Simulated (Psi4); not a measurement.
**HNO2 (nitrous acid) at OMP2/def2-TZVP (density fitting for correlation)**

What is the vertical singlet–triplet gap of HNO2 (nitrous acid) at OMP2/def2-TZVP (density fitting for correlation)? 

The calculation is run with Psi4 1.11.

1 further run of the same task is left out (set aside as unsound or not needed).

## 1. The structure to begin with

HNO2: 4 atoms, total charge 0, spin state singlet. As SMILES, `O=NO`. Geometry: relaxed at PBE0-D4/def2-TZVP.

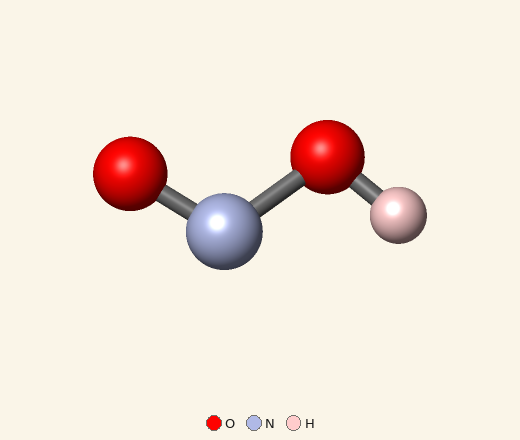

Viewed from a chosen angle; oxygen red, nitrogen light blue, hydrogen pink.

## 2. The energy at OMP2/def2-TZVP (density fitting for correlation)

Input file job.inp:

```
memory 2200 MB

molecule {
  0 1
  O      0.78168521     0.08925176     2.71602777
  N      0.60499582    -0.79255114     0.71312595
  O     -0.68530918     0.82138836    -0.93097358
  H     -0.70135295    -0.11808899    -2.49818014
  units bohr
  symmetry c1
  no_reorient
  no_com
}

set basis def2-TZVP
set puream true
set e_convergence 1e-09
set d_convergence 1e-08
set scf_type pk
set num_frozen_docc 3

e, wfn = energy('omp2', return_wfn=True)
print_variables()
```

Started as:

```sh
psi4 -i job.inp -o job.out -n 1
```

job.out:

```text
[...]
  Running in c1 symmetry.
[...]
  Nuclear repulsion =   70.553867082187708
[...]
  Multiplicity = 1
[...]
  Nalpha       = 12
  Nbeta        = 12
[...]
    Number of basis functions: 99
[...]
   @RHF iter   1:  -204.64049786135138   -6.63824e-01   4.90289e-03 ADIIS/DIIS
[...]
   @RHF iter  13:  -204.73275180572557   -8.58336e-12   4.15450e-09 DIIS
[...]
    Orbital Energies [Eh]
    ---------------------
    Doubly Occupied:
       1A    -20.654123     2A    -20.638654     3A    -15.788624
       4A     -1.614108     5A     -1.410181     6A     -0.944400
       7A     -0.791970     8A     -0.732895     9A     -0.689542
      10A     -0.623014    11A     -0.528162    12A     -0.456688
[...]
  @RHF Final Energy:  -204.73275180572557
   => Energetics <=
    Nuclear Repulsion Energy =             70.5538670821877076
    One-Electron Energy =                -420.8285094550030294
    Two-Electron Energy =                 145.5418905670897516
    Total Energy =                       -204.7327518057255702
[...]
 Multipole Moments:
 ------------------------------------------------------------------------------------
     Multipole            Electronic (a.u.)      Nuclear  (a.u.)        Total (a.u.)
 ------------------------------------------------------------------------------------
 L = 1.  Multiply by 2.5417464519 to convert [e a0] to [Debye]
 Dipole X            :         -4.3681190            4.3046260           -0.0634930
 Dipole Y            :         -2.0186540            1.6191740           -0.3994800
 Dipole Z            :        -17.6270165           16.7741350           -0.8528815
 Magnitude           :                                                    0.9439399
[...]
	Warning: cc_lambda option is changed to TRUE
	For this residual convergence, default PCG convergence is:     1.00e-07
[...]
	DF-MP2 Total Energy (a.u.)         :  -205.40487900162847
[...]
	DF-MP2 Total Energy (a.u.)         :  -205.42565007604492
[...]
	DF-OMP2 Total Energy (a.u.)        :  -205.42565007605899
[...]
```

Run time: 20 s. Hardware: 1 thread of Intel Xeon Platinum 8259CL at 2.50GHz (Skylake/Cascade Lake), shared host; peak memory 0.38 GiB.

## 3. The triplet, same level

Input file hno2.in:

```
memory 2200 mb

molecule geom {
  0 3
  O      0.413650     0.047230     1.437260
  N      0.320150    -0.419400     0.377370
  O     -0.362650     0.434660    -0.492650
  H     -0.371140    -0.062490    -1.321980
  symmetry c1
  no_reorient
  no_com
}

set {
  reference uhf
  puream true
  e_convergence 1e-09
  d_convergence 1e-08
  scf_type pk
  num_frozen_docc 3
  maxiter 100
}

e_tot, wfn = energy("omp2/def2-TZVP", return_wfn=True)
```

Started as:

```sh
psi4 -i hno2.in -o hno2.out -n 1
```

hno2.out:

```text
[...]
  Running in c1 symmetry.
[...]
  Nuclear repulsion =   70.553867106049779
[...]
  Multiplicity = 3
[...]
  Nalpha       = 13
  Nbeta        = 11
[...]
    Number of basis functions: 99
[...]
   @UHF iter   1:  -204.56869581307188   -5.92022e-01   4.59338e-03 DIIS/ADIIS
[...]
   @UHF iter  20:  -204.67680632920732   -2.70006e-12   5.32588e-09 DIIS
[...]
   @S^2 Observed:                2.047294705E+00
[...]
    Orbital Energies [Eh]
    ---------------------
    Alpha Occupied:
       1A    -20.689750     2A    -20.651254     3A    -15.710186
       4A     -1.649824     5A     -1.436344     6A     -1.000888
       7A     -0.825557     8A     -0.802652     9A     -0.755424
      10A     -0.661792    11A     -0.603915    12A     -0.516545
      13A     -0.394623
    Alpha Virtual:
      14A      0.131550    15A      0.308892    16A      0.329826
      17A      0.444882    18A      0.453135    19A      0.481973
      20A      0.527542    21A      0.568600    22A      0.572880
      23A      0.609604    24A      0.620126    25A      0.674546
[...]
  @UHF Final Energy:  -204.67680632920732
   => Energetics <=
    Nuclear Repulsion Energy =             70.5538671060497791
    One-Electron Energy =                -420.9289130238170742
    Two-Electron Energy =                 145.6982395885599715
    Total Energy =                       -204.6768063292073236
  UHF NO Occupations:
  HONO-2 :   11  A 1.9848071
  HONO-1 :   12  A 1.0000000
[...]
 Multipole Moments:
 ------------------------------------------------------------------------------------
     Multipole            Electronic (a.u.)      Nuclear  (a.u.)        Total (a.u.)
 ------------------------------------------------------------------------------------
 L = 1.  Multiply by 2.5417464519 to convert [e a0] to [Debye]
 Dipole X            :         -4.4006478            4.3046260           -0.0960218
 Dipole Y            :         -1.8906224            1.6191740           -0.2714484
 Dipole Z            :        -17.5276633           16.7741351           -0.7535282
 Magnitude           :                                                    0.8066655
[...]
	Warning: cc_lambda option is changed to TRUE
	For this residual convergence, default PCG convergence is:     1.00e-07
[...]
	DF-SCS-MP2 Total Energy (a.u.)     :  -205.26873502766614
	DF-SOS-MP2 Total Energy (a.u.)     :  -205.25908502831163
[...]
	DF-SCS-OMP2 Total Energy (a.u.)    :  -205.28853680853084
	DF-SOS-OMP2 Total Energy (a.u.)    :  -205.22785864355271
	DF-SCS(N)-OMP2 Total Energy (a.u.) :  -204.97223593339803
[...]
	DF-OMP2 Total Energy (a.u.)        :  -205.31389256910398
[...]
```

Run time: 43 s. Hardware: 1 thread of Intel Xeon Platinum 8259CL at 2.50GHz (Skylake/Cascade Lake), shared host; peak memory 0.38 GiB.

## 4. What came out

At OMP2/def2-TZVP (density fitting for correlation), 3 core orbitals frozen:

| quantity | value |
| --- | --- |
| singlet: total energy | -205.42565 Eh |
| singlet: HOMO energy (Hartree–Fock orbitals) | -12.43 eV |
| singlet: LUMO energy (Hartree–Fock orbitals) | 2.73 eV |
| singlet: HOMO–LUMO gap (Hartree–Fock orbitals) | 15.16 eV |
| singlet: correlation energy (3 core orbitals frozen) | -692.9 mEh |
| triplet: total energy | -205.31389 Eh |
| triplet: HOMO energy (Hartree–Fock orbitals) (highest over α and β) | -10.74 eV |
| triplet: LUMO energy (Hartree–Fock orbitals) (lowest over α and β) | 1.12 eV |
| triplet: correlation energy (3 core orbitals frozen) | -637.1 mEh |
| triplet: ⟨S²⟩ of the reference determinant | 2.047 |
| vertical energy of the triplet above the singlet | 3.041 eV |

What this shows: At this shape the triplet lies 3.04 eV (293 kJ/mol) above the singlet.
